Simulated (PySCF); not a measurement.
**C8H7Si (SMILES C#Cc1ccccc1[SiH2]) (doublet): density, localisation and related maps**

```yaml
atoms:
  - { symbol: C, position_ang: [2.4804, -2.0069, -0.3506] }
  - { symbol: C, position_ang: [1.4669, -1.3715, -0.2268] }
  - { symbol: C, position_ang: [0.2522, -0.6675, -0.0820] }
  - { symbol: C, position_ang: [-0.9429, -1.3794, -0.0766] }
  - { symbol: C, position_ang: [-2.1526, -0.7270, 0.0653] }
  - { symbol: C, position_ang: [-2.1739, 0.6594, 0.2060] }
  - { symbol: C, position_ang: [-1.0011, 1.3760, 0.2008] }
  - { symbol: C, position_ang: [0.2496, 0.7454, 0.0564] }
  - { symbol: Si, position_ang: [1.7918, 1.7316, 0.0503] }
  - { symbol: H, position_ang: [3.3693, -2.5535, -0.4570] }
  - { symbol: H, position_ang: [-0.9105, -2.4549, -0.1847] }
  - { symbol: H, position_ang: [-3.0753, -1.2879, 0.0682] }
  - { symbol: H, position_ang: [-3.1188, 1.1722, 0.3182] }
  - { symbol: H, position_ang: [-1.0322, 2.4520, 0.3095] }
  - { symbol: H, position_ang: [3.1066, 1.1488, -0.0898] }
  - { symbol: H, position_ang: [1.6828, 3.1721, 0.1813] }
```

Geometry: GFN2-xTB.

These are results of PySCF, UKS B3LYP, pcH-1 on C H Si, non-relativistic, mean-field spin-orbit, GIAO, not measurements.

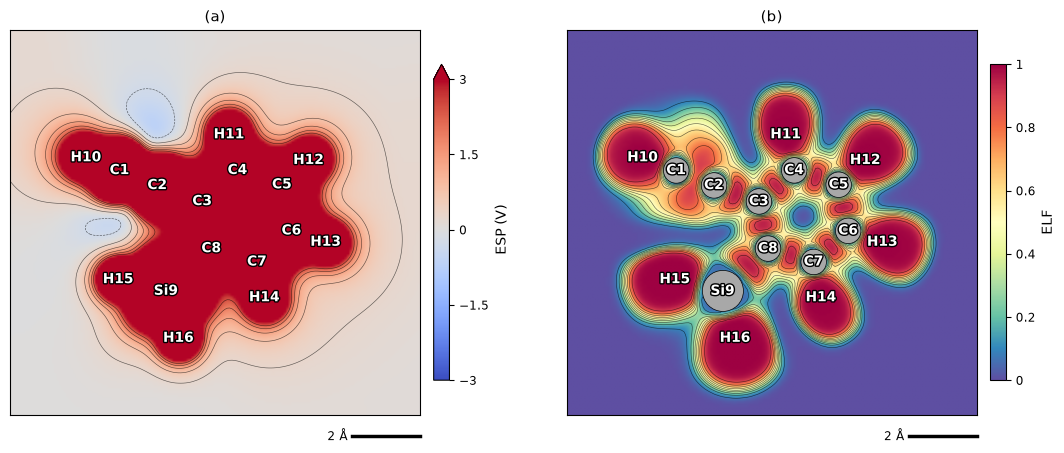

Figure 1. (a) molecular electrostatic potential; (b) electron localisation function on the molecular plane. Grey discs cover the atomic cores in the ELF map.

Describe what can be read from this map.

Answer.
- Atoms in the plane: C, Si and H.
- C–C (1.20 Å): the ELF peaks at about 0.85 between the atoms: a multiple bond.
- C–Si (1.83 Å): the ELF peaks at about 0.95 between the atoms: a covalent bond.
- C–H (1.05 Å): the ELF climbs to about 1 towards the hydrogen, as it does in any bond to H; a covalent bond by its length.
- C–C (1.37 Å): the ELF peaks at about 0.95 between the atoms; a covalent bond.
- Si–H (1.44 Å): the ELF climbs to about 1 towards the hydrogen.
- In this plane, outside the dense part of the molecule, the potential is most negative (−0.6 V) near C1.

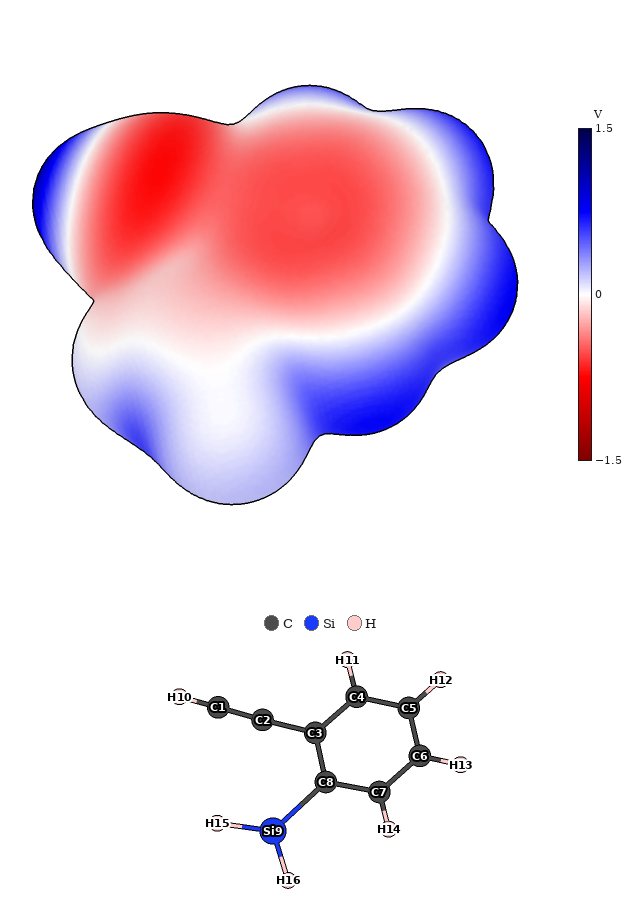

Figure 2. The electrostatic potential painted on the density surface at 0.001 e/bohr³, seen at a tilt; red is negative and blue positive. The bare structure is drawn below in the same view.

Describe the electrostatic potential map.

Answer. The most negative region (about −0.7 V) lies over C1 and C2, the most positive (about +1.2 V) over H10.

The PySCF run behind this (16 atoms in its input) took 2 min of wall time on one thread of Arm Neoverse V1, with a peak memory of 0.98 GiB. The host was shared with other jobs, which can slow a run.
